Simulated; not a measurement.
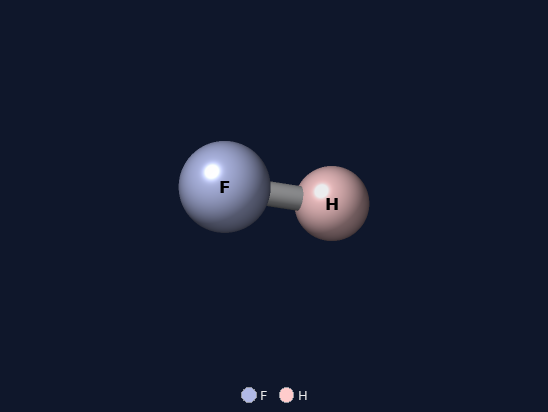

The geometry was computed by an optimisation with PBE0-D4/def2-TZVP. Level of theory: RKS PBE0-D4/def2-TZVP.

Estimate the harmonic zero-point energy.

24.8 kJ/mol.

Estimate the dipole moment.

1.93 D.

Cost: the PBE0-D4/def2-TZVP vibrational analysis behind this (2 atoms in its input) needed 2 s on 4 threads of AMD EPYC. The host was shared, and the program was a development build.
